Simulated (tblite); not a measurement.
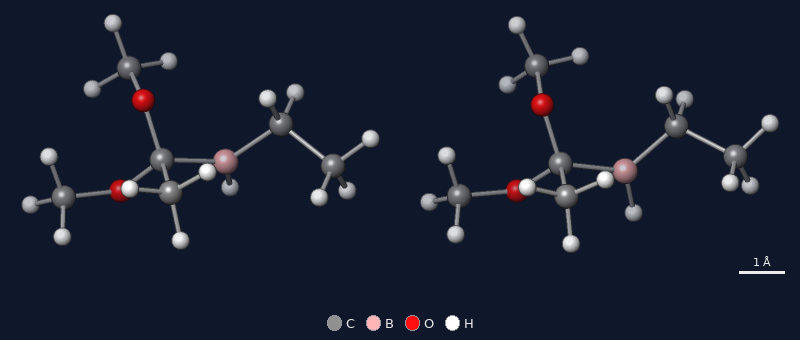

Two geometries of C₆H₁₅BO₂, drawn at one scale. One is the start of a relaxation, the other its converged end. Style: ball-and-stick. Shown at a tilt.

These are results of GFN2-xTB geometry optimisation, gas phase (tblite), not measurements. 

> Which of the two is the end point?

The right one is the relaxed one. Over 115 geometry steps the energy falls by 25.8 kJ/mol. An H atom moves most after the best rigid fit: 0.73 Å. Largest moves by element: H 0.73 Å, C 0.23 Å, B 0.23 Å, O 0.12 Å. Among the contacts that change: C–H 1.128 → 1.092 Å, C–H 1.110 → 1.087 Å, B–C 1.591 → 1.571 Å, C–C 1.561 → 1.548 Å. Among the angles between lasting bonds that change: B–C–O 111.7° → 116.9°, C–C–B 110.6° → 114.0°, C–C–O 107.9° → 104.6°. Groups turn about B–C by about 25°. The run took 1.6 s on 1 thread of Arm Neoverse N1, on a shared host.
